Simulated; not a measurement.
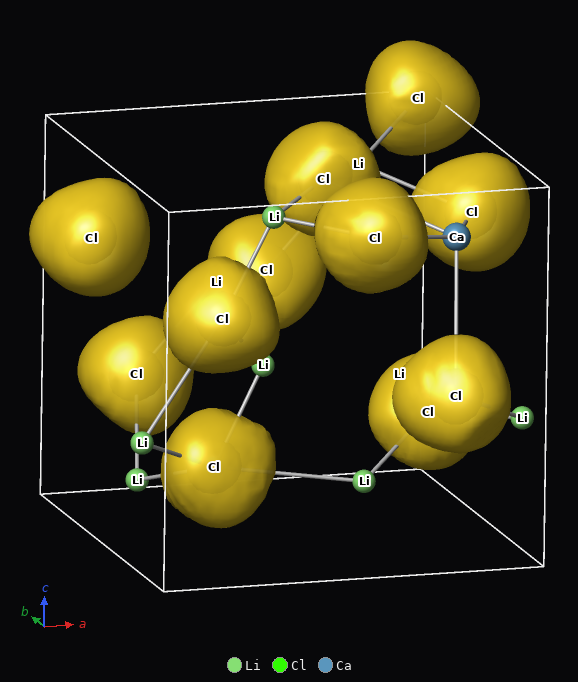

Li₈CaCl₁₀ (amorphous cell). Isosurface of the ELF at 0.8 (yellow), seen slightly off an axis. Core shells and regions of very low density are left out. Sticks mark near contacts.

Not relaxed (largest force 1.6 eV/Å).

The calculation used DFT PBE, scalar-relativistic, plane waves, PAW.

Core electrons are frozen (PAW), and the valence fields are smoothed inside the atomic spheres.

### What do the ELF domains correspond to?

The ELF exceeds this value in ten regions wrapped around Cl (the valence shell of each), counted in one cell of 19 atoms. Any copies at cell faces, edges or corners count once.

Values along some short contacts:
Li–Cl (2.06 Å): the ELF peaks at about 0.90 in the valence shell of Cl, 0.9 Å from its nucleus, and falls to about 0.05 next to Li (an ionic contact with no shared pair). Ca–Cl (2.58 Å): the ELF peaks at about 0.85 in the valence shell of Cl, 0.8 Å from its nucleus, and is about 0.25 at the midpoint: a closed-shell, largely ionic contact.

Timing: the PBE single point behind this (19 atoms in its input) took 66 s of wall time on 2 threads of Arm Neoverse N1, with a peak memory of 0.86 GiB. The host was shared, so the time is rough. The program was a development build.
